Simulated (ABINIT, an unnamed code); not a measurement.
## BaAlSiH (P3m1): bands and cutoff in G0W0 with ABINIT

Aim: raise bands and screening cutoff together for BaAlSiH (P3m1) and follow gap and time.

Method: LDA and many-body steps on it, plane waves, in ABINIT 10.8.3.

## Step 1: Starting point

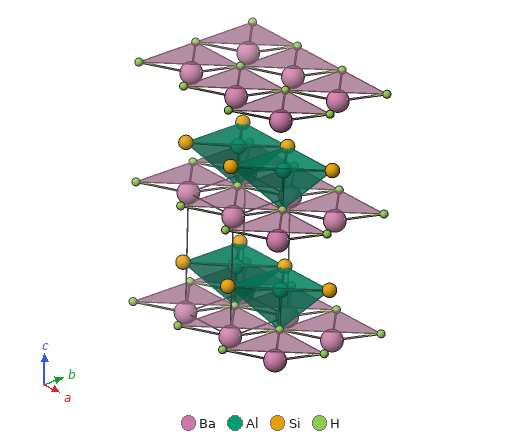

Start, viewed slightly off an axis; barium pink, aluminium teal, silicon orange, hydrogen green. 2×1×2 cells are drawn. Some periodic images of atoms are drawn too.

As a file:

```cif
data_structure
_symmetry_space_group_name_H-M 'P 1'
_symmetry_Int_Tables_number 1
_cell_length_a 4.3342
_cell_length_b 4.3342
_cell_length_c 5.2626
_cell_angle_alpha 90.000
_cell_angle_beta 90.000
_cell_angle_gamma 120.000
_cell_volume 85.62
loop_
_atom_site_label
_atom_site_type_symbol
_atom_site_fract_x
_atom_site_fract_y
_atom_site_fract_z
_atom_site_occupancy
Ba1 Ba 0.00000 0.00000 0.00044 1
Al2 Al 0.66667 0.33333 0.46525 1
Si3 Si 0.33333 0.66667 0.54231 1
H4 H 0.66667 0.33333 0.13491 1
```

The cell and positions are those that the Materials Project relaxed with its own functionals (PBE, PBE+U or r2SCAN), kept fixed. Spin-orbit coupling is left out unless a step names it.

## Step 2: Empty states on the mesh, 3×3×2 mesh, 211 bands

This step: ABINIT 10.8.3; DFT, LDA, plane waves, norm-conserving pseudopotentials.

The sums over transitions need many empty states on a uniform mesh; this step solves for them.

Input file run.abi:

```
acell 3*1.0 Angstrom
rprim 
  4.334227520372 0.000000000006 0.000000000000
  -2.167113760192 3.753551138421 0.000000000000
  0.000000000000 0.000000000000 5.262552000000
ntypat 4
znucl 56 13 14 1
natom 4
typat 1 2 3 4
xred 
  0.000000000000 0.000000000000 0.000436000000
  0.666666666667 0.333333333333 0.465248000000
  0.333333333333 0.666666666667 0.542307000000
  0.666666666667 0.333333333333 0.134910000000
pp_dirpath "pseudos"
pseudos "Ba.upf, Al.upf, Si.upf, H.upf"
ecut 31
ngkpt 3 3 2
nshiftk 1
shiftk 0 0 0
kptopt 1
chksymbreak 0
irdden 1
istwfk *1
nband 211
prtvol 0
optdriver 6
gwr_task "HDIAGO"
paral_kgb 0
occopt 1
indata_prefix "in"
outdata_prefix "out"
tmpdata_prefix "tmp"
```

On the command line:

```bash
$ OMP_NUM_THREADS=1 mpirun -n 4 abinit run.abi > log
```

Output:

```text
.Version 10.8.3 of ABINIT. v10.8.2 released Aug 2026.

 Symmetries : space group P3 m 1 (#156); Bravais hP (primitive hexag.)
[... echo of the input left out ...]
== DATASET  1 ==================================================================
-   mpi_nproc: 4, omp_nthreads: 1 (-1 if OMP is not activated)

--- !DatasetInfo
iteration_state: {dtset: 1, }
dimensions: {natom: 4, nkpt: 6, mband: 211, nsppol: 1, nspinor: 1, nspden: 1, mpw: 4806, }
cutoff_energies: {ecut:  31.0, pawecutdg:  -1.0, }
[...]
Indirect band gap semiconductor
 Fundamental gap:     1.072 (eV)
   VBM:     5.087 (eV) at k: [ 0.0000E+00,  0.0000E+00,  5.0000E-01]
   CBM:     6.159 (eV) at k: [ 3.3333E-01,  0.0000E+00,  0.0000E+00]
 Direct gap:         1.647 (eV) at k: [ 0.0000E+00,  0.0000E+00,  5.0000E-01]

== END DATASET(S) ==============================================================
================================================================================

 -outvars: echo values of variables after computation  --------
           etotal      0.0000000000E+00
            nband         211
             nkpt           6
          spgroup         156
 [... the other variables as echoed above ...]

 Calculation completed.
```

Elapsed: 2.1 min, on 4 MPI ranks of Intel Xeon Platinum 8488C (Sapphire Rapids), shared host; peak memory 5.1 GiB; 8.3 min of CPU time.

This step gave:

```yaml
gap: 1.072 eV
k_of_the_valence_top: 0, 0, 0.5
k_of_the_conduction_bottom: 0.3333, 0, 0
least_direct_gap: 1.647 eV
k_points_computed: 6
lowest_point_of_the_top_converged_band_above_the_valence_top: 87.0789 eV
```

On this mesh the gap is 1.072 eV.

The density comes from a self-consistent run that is not shown.

## Step 3: Screening, 3×3×2 mesh, 33 bands, screening to 62.6 eV

The RPA dielectric matrix is built and inverted for each q.

This step: RPA screening on LDA, plane waves, norm-conserving pseudopotentials.

run.abi, as its differences from that of step 2:

```diff
@@ -22,10 +22,11 @@
 chksymbreak 0
-irdden 1
 istwfk *1
-nband 211
-prtvol 0
-optdriver 6
-gwr_task "HDIAGO"
-paral_kgb 0
 occopt 1
+irdwfk 1
+optdriver 3
+nband 33
+ecuteps 2.3
+inclvkb 2
+awtr 1
+symchi 1
 indata_prefix "in"
```

Output:

```text
.Version 10.8.3 of ABINIT. v10.8.2 released Aug 2026.

 Symmetries : space group P3 m 1 (#156); Bravais hP (primitive hexag.)
[... echo of the input left out ...]
== DATASET  1 ==================================================================
-   mpi_nproc: 4, omp_nthreads: 1 (-1 if OMP is not activated)

--- !DatasetInfo
iteration_state: {dtset: 1, }
dimensions: {natom: 4, nkpt: 6, mband: 33, nsppol: 1, nspinor: 1, nspden: 1, mpw: 4806, }
cutoff_energies: {ecut:  31.0, pawecutdg:  -1.0, }
electrons: {nelect:   1.80000000E+01, charge:   0.00000000E+00, occopt:   1.00000000E+00, tsmear:   1.00000000E-02, }

 SCREENING: Calculation of the susceptibility and dielectric matrices

 Based on a program developped by R.W. Godby, V. Olevano, G. Onida, and L. Reining.
 Incorporated in ABINIT by V. Olevano, G.-M. Rignanese, and M. Torrent.
.Using double precision arithmetic ; gwpc =  8

[... cell and pseudopotentials left out ...]
--------------------------------------------------------------------------------

 ==== K-mesh for the wavefunctions ====
 Number of points in the irreducible wedge :     6
[... list of points left out ...]
 Together with  6 symmetry operations and time-reversal symmetry
 yields    18 points in the full Brillouin Zone.

 ==== Q-mesh for the screening function ====
 Number of points in the irreducible wedge :     6
[... list of points left out ...]
 Together with  6 symmetry operations and time-reversal symmetry
 yields    18 points in the full Brillouin Zone.

 setmesh: FFT mesh size selected  =    24x   24x   32
          total number of points  =        18432

 vcoul_init : cutoff-mode = AUXILIARY_FUNCTION
 q-points for optical limit:   1
     1)      0.000010    0.000020    0.000030

- screening: taking advantage of time-reversal symmetry
- Maximum band index for partially occupied states nbvw = 9
- Remaining bands to be divided among processors   nbcw = 24
- Number of bands treated by each node ~6

 Number of electrons calculated from density =   18.0000; Expected =   18.0000
 average of density, n =  0.031155
 r_s =    1.9715
 omega_plasma =   17.0262 [eV]

 calculating chi0 at frequencies [eV] :
  1    0.000000E+00    0.000000E+00
  2    0.000000E+00    1.702622E+01

--------------------------------------------------------------------------------
  q-point number  1        q = ( 0.000000, 0.000000, 0.000000) [r.l.u.]
--------------------------------------------------------------------------------
[... chi0 elements left out ...]
 For q-point:  0.000010 0.000020 0.000030
  dielectric constant =  22.0818
  dielectric constant without local fields =  24.8939

  Average fulfillment of the sum rule on Im[epsilon] for q-point    1 :     50.67  [%]
[... wings left out ...]
  q-point number  2        q = ( 0.333333, 0.000000, 0.000000) [r.l.u.]
--------------------------------------------------------------------------------
[... chi0 elements left out ...]
  Average fulfillment of the sum rule on Im[epsilon] for q-point    2 :     70.38  [%]

 [... 4 further q-points ...]
```

Run time: 4.5 s. Hardware: 4 MPI ranks; peak memory 0.47 GiB; 17 s of CPU time.

This step gave:

- ε∞ with local fields, on this mesh, along the program's q direction: 22.08
- the same without local fields: 24.89
- plasma frequency: 17.03 eV
- plane waves in the screening matrix: 97

Local fields lower ε∞ by 11 %. On a Γ-centred mesh this coarse the value itself is usually too large, while a short band sum pulls it down.

## Step 4: 33 bands, 62.6 eV

The self-energy is evaluated for the states that the input lists, and the levels follow from it, in one-shot runs by the linearised quasiparticle equation.

This step: G0W0 on LDA, plane waves, norm-conserving pseudopotentials.

run.abi, as its differences from that of step 3:

```diff
@@ -25,8 +25,19 @@
 irdwfk 1
-optdriver 3
+optdriver 4
 nband 33
+gwcalctyp 0
+ecutsigx 31
+symsigma 1
+nkptgw 3
+kptgw 
+  0.0000000000 0.0000000000 0.5000000000
+  0.3333333333 0.0000000000 0.0000000000
+  0.0000000000 0.0000000000 0.0000000000
+bdgw 
+  7 12
+  8 11
+  8 12
 ecuteps 2.3
-inclvkb 2
-awtr 1
-symchi 1
+irdscr 1
+ppmodel 1
 indata_prefix "in"
```

Output:

```text
.Version 10.8.3 of ABINIT. v10.8.2 released Aug 2026.

 Symmetries : space group P3 m 1 (#156); Bravais hP (primitive hexag.)
[... echo of the input left out ...]
== DATASET  1 ==================================================================
-   mpi_nproc: 4, omp_nthreads: 1 (-1 if OMP is not activated)

--- !DatasetInfo
iteration_state: {dtset: 1, }
dimensions: {natom: 4, nkpt: 6, mband: 33, nsppol: 1, nspinor: 1, nspden: 1, mpw: 4806, }
cutoff_energies: {ecut:  31.0, pawecutdg:  -1.0, }
electrons: {nelect:   1.80000000E+01, charge:   0.00000000E+00, occopt:   1.00000000E+00, tsmear:   1.00000000E-02, }

 SIGMA: Calculation of the GW corrections

 Based on a program developped by R.W. Godby, V. Olevano, G. Onida, and L. Reining.
 Incorporated in ABINIT by V. Olevano, G.-M. Rignanese, and M. Torrent.
.Using double precision arithmetic ; gwpc =  8

[... cell and pseudopotentials left out ...]
--------------------------------------------------------------------------------

 ==== K-mesh for the wavefunctions ====
 Number of points in the irreducible wedge :     6
[... list of points left out ...]
 Together with  6 symmetry operations and time-reversal symmetry
 yields    18 points in the full Brillouin Zone.

 ==== Q-mesh for screening function ====
 Number of points in the irreducible wedge :     6
[... list of points left out ...]
 Together with  6 symmetry operations and time-reversal symmetry
 yields    18 points in the full Brillouin Zone.

 vcoul_init : cutoff-mode = AUXILIARY_FUNCTION
 q-points for optical limit:   1
     1)      0.000010    0.000020    0.000030
 setmesh: FFT mesh size selected  =    36x   36x   50
          total number of points  =        64800

 Number of electrons calculated from density =   18.0000; Expected =   18.0000
 average of density, n =  0.031155
 r_s =    1.9715
 omega_plasma =   17.0262 [eV]

 === KS Band Gaps ===
  >>>> For spin  1
   Minimum direct gap =   1.6472 [eV], located at k-point      :   0.0000  0.0000  0.5000
   Fundamental gap    =   1.0722 [eV], Top of valence bands at :   0.0000  0.0000  0.5000
                                       Bottom of conduction at :   0.3333  0.0000  0.0000
 SIGMA fundamental parameters:
 PLASMON POLE MODEL  1
 number of plane-waves for SigmaX                 4747
 number of plane-waves for SigmaC and W             97
 number of plane-waves for wavefunctions          4747
 number of bands                                    33
 number of independent spin polarizations            1
 number of spinorial components                      1
 number of k-points in IBZ                           6
 number of q-points in IBZ                           6
 number of symmetry operations                       6
 number of k-points in BZ                           18
 number of q-points in BZ                           18
 number of frequencies for dSigma/dE                 9
 frequency step for dSigma/dE [eV]                0.25
 number of omega for Sigma on real axis              0
 max omega for Sigma on real axis  [eV]           0.00
 zcut for avoiding poles [eV]                     0.10

 EPSILON^-1 parameters (SCR file):
 dimension of the eps^-1 matrix on file             97
 dimension of the eps^-1 matrix used                97
 number of plane-waves for wavefunctions          4747
 number of bands                                    33
 number of q-points in IBZ                           6
 number of frequencies                               2
 number of real frequencies                          1
 number of imag frequencies                          1

 matrix elements of self-energy operator (all in [eV])

 Perturbative Calculation

--- !SelfEnergy_ee
iteration_state: {dtset: 1, }
kpoint     : [   0.000,    0.000,    0.500, ]
spin       : 1
KS_gap     :    1.647
QP_gap     :    2.120
Delta_QP_KS:    0.473
data: !SigmaeeData |
     Band     E0 <VxcDFT>   SigX SigC(E0)      Z dSigC/dE  Sig(E)    E-E0       E
        7   4.948 -10.184 -11.848   1.967   0.760  -0.315  -9.954   0.230   5.179
        8   4.948 -10.184 -11.848   1.967   0.760  -0.315  -9.954   0.230   5.179
        9   5.087  -9.992 -11.278   1.675   0.763  -0.310  -9.695   0.297   5.384
       10   6.734  -9.559  -5.337  -3.223   0.771  -0.297  -8.789   0.770   7.504
       11   6.894  -9.412  -5.165  -3.102   0.781  -0.280  -8.518   0.894   7.788
       12   6.894  -9.412  -5.165  -3.102   0.781  -0.280  -8.518   0.894   7.788

--- !SelfEnergy_ee
iteration_state: {dtset: 1, }
kpoint     : [   0.333,    0.000,    0.000, ]
spin       : 1
KS_gap     :    1.652
QP_gap     :    1.992
Delta_QP_KS:    0.340
data: !SigmaeeData |
     Band     E0 <VxcDFT>   SigX SigC(E0)      Z dSigC/dE  Sig(E)    E-E0       E
[...]
--- !SelfEnergy_ee
iteration_state: {dtset: 1, }
kpoint     : [   0.000,    0.000,    0.000, ]
spin       : 1
KS_gap     :    1.727
QP_gap     :    2.140
Delta_QP_KS:    0.414
data: !SigmaeeData |
     Band     E0 <VxcDFT>   SigX SigC(E0)      Z dSigC/dE  Sig(E)    E-E0       E
[...]
10   6.333  -9.132  -5.237  -3.026   0.772  -0.296  -8.462   0.670   7.004
       11   8.191  -9.395  -4.907  -3.388   0.774  -0.292  -8.543   0.853   9.043
       12   8.191  -9.395  -4.907  -3.388   0.774  -0.292  -8.543   0.853   9.043

== END DATASET(S) ==============================================================
================================================================================

 -outvars: echo values of variables after computation  --------
           etotal      0.0000000000E+00
            nband          33
             nkpt           6
          spgroup         156
 [... the other variables as echoed above ...]

 Calculation completed.
```

Elapsed: 3.9 s, on 4 MPI ranks; peak memory 0.48 GiB; 15 s of CPU time.

Numbers from this step:

* G0W0 gap on the points computed: 1.456 eV
* starting gap on the mesh: 1.072 eV
* k of the valence top: 0, 0, 0.5
* k of the conduction bottom: 0.3333, 0, 0
* Z at the valence top: 0.763
* Z at the conduction bottom: 0.777
* least direct G0W0 gap on the computed points: 1.992 eV

The gap on the mesh goes from 1.07 eV to 1.46 eV, a correction of +0.38 eV.

## Step 5: Screening, 3×3×2 mesh, 88 bands, screening to 114.3 eV

This step: RPA screening on LDA, plane waves, norm-conserving pseudopotentials.

run.abi, as its differences from that of step 4:

```diff
@@ -25,19 +25,8 @@
 irdwfk 1
-optdriver 4
-nband 33
-gwcalctyp 0
-ecutsigx 31
-symsigma 1
-nkptgw 3
-kptgw 
-  0.0000000000 0.0000000000 0.5000000000
-  0.3333333333 0.0000000000 0.0000000000
-  0.0000000000 0.0000000000 0.0000000000
-bdgw 
-  7 12
-  8 11
-  8 12
-ecuteps 2.3
-irdscr 1
-ppmodel 1
+optdriver 3
+nband 88
+ecuteps 4.2
+inclvkb 2
+awtr 1
+symchi 1
 indata_prefix "in"
```

Output:

```text
.Version 10.8.3 of ABINIT. v10.8.2 released Aug 2026.

 Symmetries : space group P3 m 1 (#156); Bravais hP (primitive hexag.)
[... echo of the input left out ...]
== DATASET  1 ==================================================================
-   mpi_nproc: 4, omp_nthreads: 1 (-1 if OMP is not activated)

--- !DatasetInfo
iteration_state: {dtset: 1, }
dimensions: {natom: 4, nkpt: 6, mband: 88, nsppol: 1, nspinor: 1, nspden: 1, mpw: 4806, }
cutoff_energies: {ecut:  31.0, pawecutdg:  -1.0, }
electrons: {nelect:   1.80000000E+01, charge:   0.00000000E+00, occopt:   1.00000000E+00, tsmear:   1.00000000E-02, }

 SCREENING: Calculation of the susceptibility and dielectric matrices

 Based on a program developped by R.W. Godby, V. Olevano, G. Onida, and L. Reining.
 Incorporated in ABINIT by V. Olevano, G.-M. Rignanese, and M. Torrent.
.Using double precision arithmetic ; gwpc =  8

[... cell and pseudopotentials left out ...]
--------------------------------------------------------------------------------

 ==== K-mesh for the wavefunctions ====
 Number of points in the irreducible wedge :     6
[... list of points left out ...]
 Together with  6 symmetry operations and time-reversal symmetry
 yields    18 points in the full Brillouin Zone.

 ==== Q-mesh for the screening function ====
 Number of points in the irreducible wedge :     6
[... list of points left out ...]
 Together with  6 symmetry operations and time-reversal symmetry
 yields    18 points in the full Brillouin Zone.

 setmesh: FFT mesh size selected  =    24x   24x   36
          total number of points  =        20736

 vcoul_init : cutoff-mode = AUXILIARY_FUNCTION
 q-points for optical limit:   1
     1)      0.000010    0.000020    0.000030

- screening: taking advantage of time-reversal symmetry
- Maximum band index for partially occupied states nbvw = 9
- Remaining bands to be divided among processors   nbcw = 79
- Number of bands treated by each node ~19

 Number of electrons calculated from density =   18.0000; Expected =   18.0000
 average of density, n =  0.031155
 r_s =    1.9715
 omega_plasma =   17.0262 [eV]

 calculating chi0 at frequencies [eV] :
  1    0.000000E+00    0.000000E+00
  2    0.000000E+00    1.702622E+01

--------------------------------------------------------------------------------
  q-point number  1        q = ( 0.000000, 0.000000, 0.000000) [r.l.u.]
--------------------------------------------------------------------------------
[... chi0 elements left out ...]
 For q-point:  0.000010 0.000020 0.000030
  dielectric constant =  22.1933
  dielectric constant without local fields =  24.9066

  Average fulfillment of the sum rule on Im[epsilon] for q-point    1 :     82.78  [%]
[... wings left out ...]
  q-point number  2        q = ( 0.333333, 0.000000, 0.000000) [r.l.u.]
--------------------------------------------------------------------------------
[... chi0 elements left out ...]
  Average fulfillment of the sum rule on Im[epsilon] for q-point    2 :     89.90  [%]

 [... 4 further q-points ...]
```

Run time: 10 s. Hardware: 4 MPI ranks; peak memory 0.65 GiB.

Numbers from this step:

```
ε∞ with local fields, on this mesh, along the program's q direction : 22.19
the same without local fields                                       : 24.91
plasma frequency                                                    : 17.03 eV
plane waves in the screening matrix                                 : 225
```

[end of part 1 of 2]

[Paths, hosts, dates, memory and timing lines, banners, echoed tables and standing remarks are left out of the program output.]

[Logs are printed without paths, hosts, clocks, repeated set-up lines and the standing remarks that a program may print on its own settings, such as how far it seeks lower states.]

[Runs of the session that timed out or met a known fault of the program may be left out.]

[Hosts, paths, dates, database ids (printed as entryN), source tags and the programs' standing remarks are cut or masked in the printed files.]

[G0W0 gaps are taken among the corrected bands and points alone; a level outside them can change the order at an edge.]

[Where the unnamed code stands beside ABINIT at settings called matched, ABINIT's density can come from a denser mesh and the files from another edition; pairs whose starting gaps differed by over 0.03 eV were left out, so agreement reads better than it is.]
